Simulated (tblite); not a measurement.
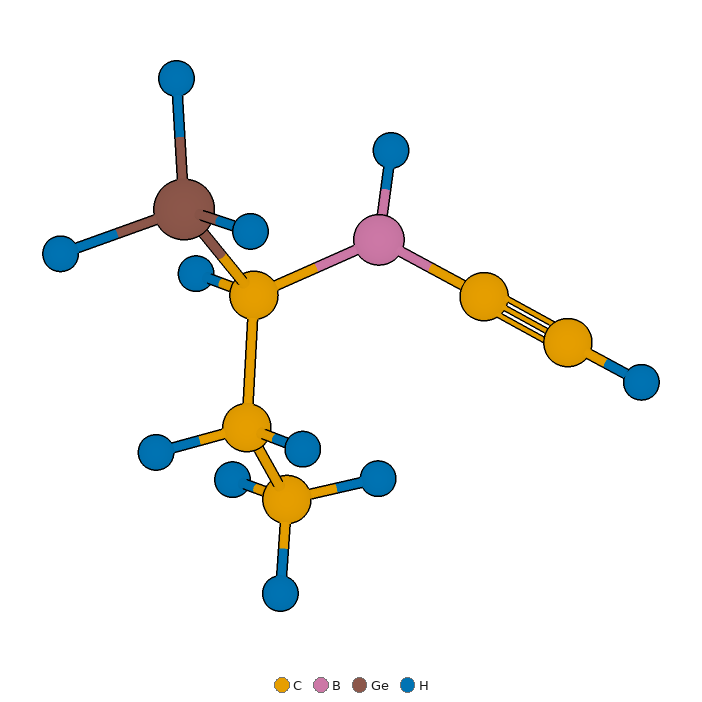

(Drawn from a calculation with tblite.)

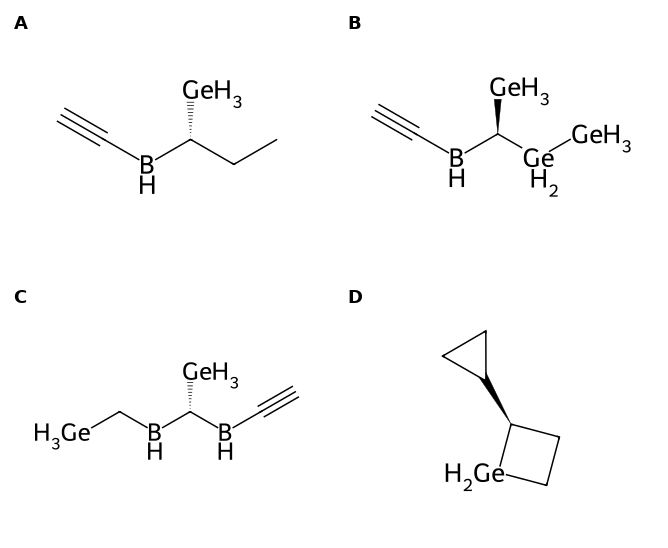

Question: Which structural formula matches the 3D model?

Answer: A, `C#CB[C@H]([GeH3])CC`.

Time and hardware: 4 timed runs behind this (inputs of 18 to 20 atoms) took 1 to 1.6 s of wall time each, on one thread of Arm Neoverse N1. The hosts were shared with other jobs, which can slow a run.
